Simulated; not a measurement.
# Single-point calculation, with input and output: BiTe

BiTe (2 atoms in the cell), computed with DFT, PBE, plane waves, norm-conserving potentials, no spin polarisation.

The structure was built on a prototype by a generator; it need not be a known phase. Figures and captions count atoms from 1; the log counts them from 0 in places.

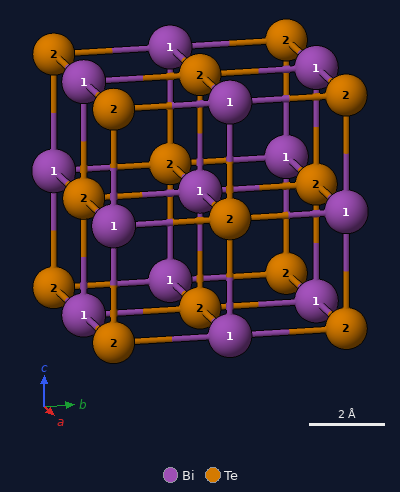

Fig. 1: The structure (ball-and-stick view of the cell 4 times as large as that of the calculation, set on its symmetry axes, seen slightly off an axis; atoms are numbered from 1 in the order of the input). An atom can appear more than once, as a periodic image. Near neighbours in the periodic cell (some may lie outside the picture): Bi has 6 Te at 3.23 Å; Te has 6 Bi at 3.23 Å.

The input:
```yaml
crystal:
  lattice:
    - [0.0, 3.2349999084, 3.2349999084]
    - [3.2349999084, 0.0, 3.2349999084]
    - [3.2349999084, 3.2349999084, 0.0]
  atoms:
    - { symbol: Bi, position: [0.5, 0.5, 0.5] }
    - { symbol: Te, position: [0.0, 0.0, 0.0] }
basis:
  ecutwfc: 420
  ecutrho_ratio: 4
kpoints:
  mp_grid: { grid: [6, 6, 6], shift: [0.5, 0.5, 0.5] }
hamiltonian:
  xc: pbe
  pseudopotentials: { kind: nc }
scf:
  occupations: { method: gaussian, width: 0.05 }
output:
  forces: true
  stress: true
```

Run on 4 threads of Arm Neoverse V1, 24 GiB of memory available, shared host.

Launched with:
```bash
dft run input.yaml --threads 4 --pin off --max-ram 8192MiB --backend cpu --events-out ev --progress --plain --runs-dir out
```

What the program printed:
```
Warning: basis.ecutwfc = 420 eV is below the records' recommended 1120 eV, and the density's cutoff is lower with it unless basis.ecutrho_ratio is high enough to keep the records' density cutoff: compare with a run at a higher cutoff
Warning: basis.ecutrho_ratio = 4 (ecutrho = 1680 eV) is below the records' recommended 4480 eV
Warning: crystal.symmetry: narrowed to the stabiliser of the k-point mesh — unitary ops 48 → 12; excluded 36 operations that carry a point of the 6×6×6 mesh (shift [0.5, 0.5, 0.5]) off the mesh (the run samples exactly the mesh kpoints.mp_grid names, as under crystal.symmetry.detect: false, and its converged state has the mesh's symmetry, not the crystal's; ε∞, the Born charges and the force constants of a linear response (`dielectric:` by the response, `phonons.method: dfpt`) are averaged over those of the crystal's operations that the state keeps within a tolerance, where `mesh_tensors`, `unaveraged_element` or `gamma_mean_max_change_ev_ang2` stands beside them; a row that `dielectric.field_direction` solves alone is averaged likewise, with nothing beside; a Γ-centred mesh of equal divisions is mapped onto itself by every operation and keeps the whole group, as does a half-shifted one under kpoints.further_shifts: images)
Engine: dft, aarch64-unknown-linux-gnu
Pseudopotentials: kind: nc
Pseudopotential: Bi, nc, valence charge 15, recommended cutoff 897.975746 eV (normal), Bi.nc.paw
Pseudopotential: Te, nc, valence charge 16, recommended cutoff 1120 eV (normal), Te.nc.paw
Functional definition: PBE
  parameter kappa = 0.804
  parameter beta = 0.06672455060314922
  exchange = pbe_x(kappa = kappa, mu = beta*pi^2/3)
  correlation = pbe_c(beta = beta)
Crystal: 2 atoms, lattice volume = 67.710 Å³
Basis set: ecut = 420 eV, 1363 PW (Γ), exchange–correlation on 64×64×64 points (8 copies of the dense FFT grid, shifted against one another)
Bands: 20, of which v1, the nominal top of the filled ones, is band 16 counted from 1 (15 counted from 0)
Symmetry: 12 space group operations
k-points: 28 of 216
Non-local potential: Bi, projectors of the file, l = 0: 3, l = 1: 3, l = 2: 2, l = 3: 1
Non-local potential: Te, projectors of the file, l = 0: 3, l = 1: 3, l = 2: 2, l = 3: 2
Initial density: superposition of atomic densities (chi_scale 0.1, normalization cell, long waves kept (reshape's long-wave potential 0.00 eV rms))
Initial wavefunctions: pseudopotential atomic-orbital guess
Functional: x = pbe(κ = 0.804, μ = 0.2195149727645171), c = pbe(β = 0.06672455060314922)
SCF iter   1: F=—  HF=-5397.521747 eV  |F-HF|=—  |Δ(HF+E_count)|=         —  Δρ=3.71e-1  dr2=2.63e1  ethr=3.10e-3  ⟨swp⟩=16.3  Hψ=5627  notcnv=0
preconditioner: auto → LDOS  [metal: Δε(μ)=0.038 eV  Ē_g=9.674 eV  σ=0.050 eV  W_gap=0.40  n_scr=14 (ndim 8)  ℏωp=15.0 eV  f_vac=0.012  D(μ)=1.49/eV (n_scr^D=14)  β→1.0]
SCF iter   2: F=—  HF=-5383.152014 eV  |F-HF|=—  |Δ(HF+E_count)|=    1.44e1  Δρ=6.27e-2  dr2=4.16e-1  ethr=3.10e-3  ⟨swp⟩=7.5  Hψ=2357  notcnv=0  defer=15
SCF iter   3: F=—  HF=-5382.924305 eV  |F-HF|=—  |Δ(HF+E_count)|=   2.28e-1  Δρ=4.63e-3  dr2=4.28e-3  ethr=1.34e-3  ⟨swp⟩=4.6  Hψ=1263  notcnv=0  defer=15
SCF iter   4: F=—  HF=-5382.923360 eV  |F-HF|=—  |Δ(HF+E_count)|=   9.44e-4  Δρ=2.98e-4  dr2=3.32e-5  ethr=1.38e-5  ⟨swp⟩=4.2  Hψ=1501  notcnv=0  defer=15
SCF iter   5: F=—  HF=-5382.923437 eV  |F-HF|=—  |Δ(HF+E_count)|=   7.63e-5  Δρ=6.23e-5  dr2=3.11e-6  ethr=1.07e-7  ⟨swp⟩=4.6  Hψ=1208  notcnv=0  defer=15
SCF iter   6: F=-5382.923437 eV  HF=-5382.923437 eV  |F-HF|=1.19e-8  |Δ(HF+E_count)|=   3.85e-8  Δρ=8.11e-6  dr2=2.16e-8  ethr=3.23e-10  ⟨swp⟩=8.1  Hψ=3436  notcnv=0
SCF 1 converged in 6 iterations: F = -5382.923437 eV  dr2 = 2.16e-8
SCF converged after 6 iterations
Free energy (F): -5382.923437 eV
Harris-Foulkes:  -5382.923437 eV  (|F-HF|=1.19e-8)
Internal energy: -5382.920919 eV  (E = F + TS)
E sigma→0 (E₀):  -5382.922178 eV
Entropy (-TS):   -0.002518 eV (-1.259 meV/atom)
Fermi energy:    9.938731 eV
--- Per-component energies (eV) ---
  E_band       = -328.098475
  E_kinetic    = 2609.092282
  E_local      = -3319.960909  (includes V_loc(G=0)·N_el)
  E_nonlocal   = -1135.631424
  E_hartree    = 1134.411282
  E_xc         = -1634.676338
  E_vxc        = -750.420422  (∫ρ·V_xc dr)
  E_ewald      = -3036.155812
  E_smearing   = -0.002518  (= −TS)
  E_closure    = 0.000000  (closes the sum)
  Σ components = -5382.923437   (vs F -5382.923437, Δ=0.00e0)
--- Forces (eV/Å), atoms counted from 1 ---
  atom   1  Bi    -0.00000000     0.00000000     0.00000000
  atom   2  Te    -0.00000000    -0.00000000    -0.00000000
  max |Σ_I F_I| component: 1.34e-28 eV/Å
--- Stress (GPa, compression-positive) ---
       -3.295630      -0.535788      -0.535788
       -0.535788      -3.295630      -0.535788
       -0.535788      -0.535788      -3.295630
  P = ⅓ Tr σ = -3.2956 GPa (-32.956 kbar)
```

Results in brief:

| quantity | value |
| --- | --- |
| outcome | converged |
| space group (tolerance 0.01 Å) | Fm-3m (225) |
| electrons treated | 31 |
| free energy | −5382.9234 eV |
| Fermi energy | 9.939 eV |
| pressure | −3.30 GPa |
| largest force (length of the vector) | under 0.001 eV/Å |
| wall time | 0.82 s (CPU time 2.8 s) |
| peak memory | 0.29 GiB |

Settings chosen away from the usual ones: hamiltonian.pseudopotentials = {"kind": "nc"}, kpoints.mp_grid.shift = [0.5, 0.5, 0.5]. The program warns: the cutoff is below the recommended one; the k-point mesh lowers the symmetry that the run can use. Spin–orbit coupling is left out, which matters for Bi.
